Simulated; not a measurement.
# Calculations on ZnSiNH₆OCl

## 1. Relaxation

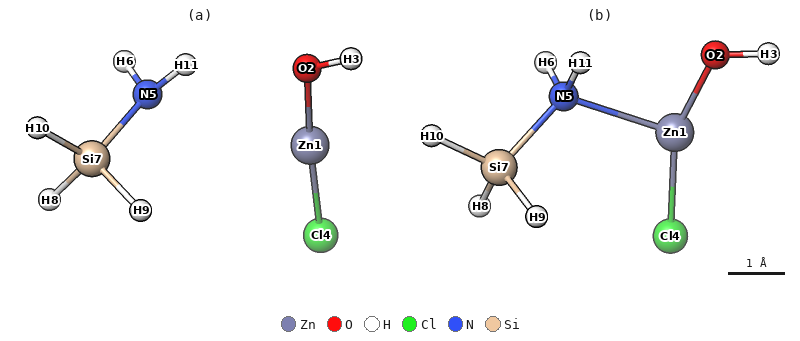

The structure of ZnSiNH₆OCl before (left) and after (right) a relaxation, at one scale.

Style: ball-and-stick. Shown at a tilt.

The run was meant to prepare an end point of a later path (reaction) calculation, from a guessed geometry; whether the relaxed structure still is that end point isn't judged here.

The calculation used RKS B3LYP/def2-SVP.

The input:
```yaml
crystal:
  periodic: [false, false, false]
  atoms:
    - { symbol: Zn, position_ang: [-0.427247, -0.213643, -0.02872] }
    - { symbol: O, position_ang: [-0.41143, -0.191216, 1.761633] }
    - { symbol: H, position_ang: [-1.267849, -0.210348, 2.207392] }
    - { symbol: Cl, position_ang: [-0.564602, -0.297065, -2.1357] }
    - { symbol: "N", position_ang: [2.380215, 0.653505, 1.013369] }
    - { symbol: H, position_ang: [3.112849, -0.050827, 1.050743] }
    - { symbol: Si, position_ang: [2.818698, 2.297031, 0.622699] }
    - { symbol: H, position_ang: [3.685002, 2.258803, -0.590064] }
    - { symbol: H, position_ang: [1.570976, 3.059449, 0.336289] }
    - { symbol: H, position_ang: [3.564699, 3.044748, 1.685147] }
    - { symbol: H, position_ang: [1.688389, 0.488361, 1.769712] }
basis:
  gaussian: { orbitals: def2-SVP }
hamiltonian:
  xc: b3lyp
relax:
  f_tol: 0.03
  max_steps: 50
```

Launched with:
```bash
dft run input.yaml --threads 4 --pin off --max-ram 5120MiB --backend cpu --events-out ev --progress --plain --runs-dir out
```

Question: Summarise the run.

Answer: Cl4 moves most after the best rigid fit: 1.01 Å. Largest moves by element: Cl 1.01 Å, Zn 0.70 Å, H 0.67 Å, N 0.38 Å, O 0.29 Å, Si 0.25 Å. Near-neighbour distances that change, for instance: Zn1–N5 3.118 → 2.176 Å, Zn1–Si7 4.155 → 3.378 Å, Zn1–Cl4 2.113 → 2.161 Å, N5–Si7 1.745 → 1.792 Å. New bonds form, among them: Zn1–N5 (3.12 → 2.18 Å). Among the angles between lasting bonds that change: O2–Zn1–Cl4 176.4° → 158.1°, H6–N5–Si7 118.6° → 113.5°, N5–Si7–H10 115.9° → 111.1°. Over 15 accepted moves (16 points after the start) the energy falls by 45.6 kJ/mol. Largest force component: 0.83 eV/Å at the start, 0.027 eV/Å at the end. The line search rejected the trial step at point 4 of the run, counted from 0.

Limits of the set-up: the start holds two separate molecules, 2.2 Å apart at their closest, whose relative position is a soft coordinate and is computed without a dispersion correction.

## 2. Relaxation

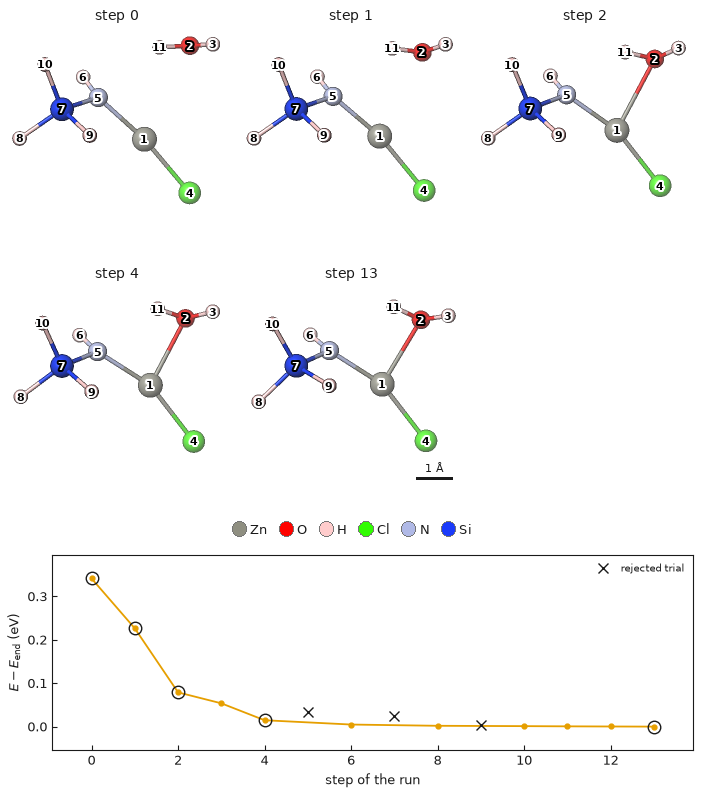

Frames of a relaxation of ZnSiNH6OCl, marked on the history of the run. Style: ball-and-stick. Shown at a tilt.

The run was meant to prepare an end point of a later path (reaction) calculation, from a guessed geometry; whether the relaxed structure still is that end point isn't judged here.

These are results of RKS B3LYP/def2-SVP, not measurements. Settings: no spin polarisation; force threshold 0.03 eV/Å; at most 50 steps.

Q: What happens along the run?

A: The atom that moves furthest after the best rigid fit is O2 (0.47 Å). By element the largest moves are O 0.47 Å, H 0.39 Å, Zn 0.39 Å, Cl 0.30 Å, N 0.17 Å, Si 0.05 Å. Near-neighbour distances that change, for instance: Zn1–O2 2.978 → 2.166 Å, Zn1–H11 2.751 → 2.365 Å, Zn1–Cl4 2.118 → 2.138 Å, Zn1–N5 1.905 → 1.891 Å. New bonds form, among them: Zn1–O2 (2.98 → 2.17 Å). Bond angles that change, for instance: Cl4–Zn1–N5 172.4° → 161.1°, H3–O2–H11 103.9° → 108.6°. After 10 accepted moves (13 points after the start) the energy has fallen by 0.341 eV. Largest force component: 0.77 eV/Å at the start, 0.026 eV/Å at the end. The line search rejected the trial steps at points 5, 7, 9 of the run, counted from 0. From step 0 to 1: O2 moves most (0.20 Å), energy −0.115 eV. From step 1 to 2: Zn and O atoms move most (0.19 Å), energy −0.147 eV. From step 2 to 4: H3 moves most (0.19 Å), energy −0.064 eV. From step 4 to 13: H atoms move most (0.19 Å), energy −0.015 eV.

Limits of the set-up: the start holds two separate molecules, 2.3 Å apart at their closest, whose relative position is a soft coordinate and is computed without a dispersion correction.

## 3. Path

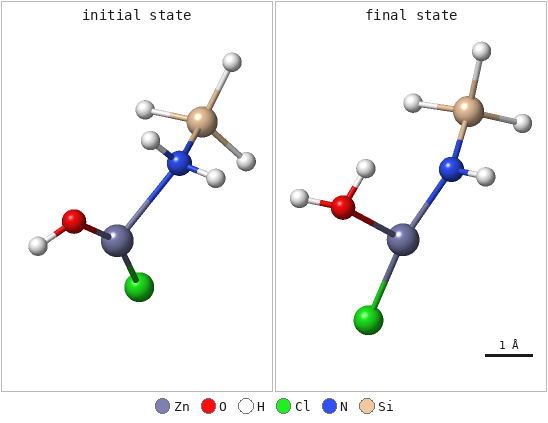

The two relaxed end points of a path for ZnSiNH₆OCl. The picture is a ball-and-stick view, seen from a free direction.

These are results of RKS B3LYP/def2-SVP, not measurements.

Run with 5 movable images; climbing image; force threshold 0.05 eV/Å; iteration limit 60.

Start:
```xyz
11

Zn    0.1576    0.0234    0.2738
O    -0.4846   -0.4222    1.9126
H    -1.3923   -0.7480    1.9460
Cl    0.1421    0.3721   -1.8590
N     2.0251    0.7403    1.1303
H     2.6829   -0.0429    1.1529
Si    2.7127    2.2291    0.4068
H     3.2618    1.8535   -0.9169
H     1.6023    3.2087    0.3017
H     3.7936    2.7940    1.2643
H     1.6484    0.8308    2.0799
```

End:
```xyz
11

Zn    0.6280    0.0088   -0.1667
O    -0.1732   -0.2812    1.8245
H    -0.9943    0.0904    2.1771
Cl   -0.7799   -0.4755   -1.7014
N     2.1733    0.6716    0.6994
H     2.8872   -0.0369    0.8814
Si    2.8246    2.2670    0.4876
H     3.7263    2.4552   -0.6993
H     1.6667    3.2027    0.3159
H     3.6103    2.7090    1.6858
H     0.5806    0.2275    2.1882
```

### What barrier does the band find between them, and by what path?

The highest point, image 4, lies 51.4 kJ/mol above the start and 26.5 kJ/mol above the end; the end is at +24.9 kJ/mol relative to the start. A hydrogen atom shifts from one atom to another. Breaking: N5–H11 (1.03 → 1.32 at the top → 2.23 Å). Forming: O2–H11 (2.48 → 1.22 at the top → 0.98 Å). The band converged in 21 iterations. The largest component of the band force went from 3.5 to 0.037 eV/Å. The climbing image converged on the top of the path. Its vibrational analysis gives one imaginary mode (1104i cm⁻¹), as a transition state must have.

Energies of the converged images:

| image | path (Å) | E (kJ/mol) |
| --- | --- | --- |
| 0 | 0.00 | 0.0 |
| 1 | 0.70 | 0.5 |
| 2 | 1.41 | 1.8 |
| 3 | 2.11 | 9.8 |
| 4 | 2.81 | 51.4 |
| 5 | 3.50 | 25.3 |
| 6 | 4.19 | 24.9 |

The geometry at the top of the path:

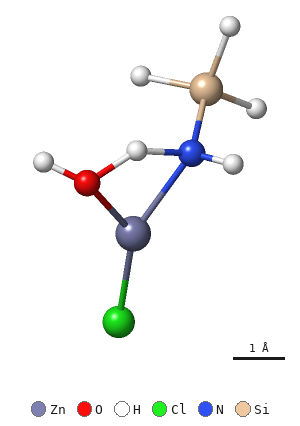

Wall-clock times: B3LYP/def2-SVP relaxation (2 runs, 11 atoms), 71 to 88 s each; B3LYP/def2-SVP vibrational analysis, 3.5 min; B3LYP/def2-SVP path search (11 atoms), 8.2 min. They ran on 4 threads of Intel Xeon Platinum 8259CL (Skylake/Cascade Lake). Each time covers all that its run computed. The hosts were shared, so the times are rough. The program was a development build.
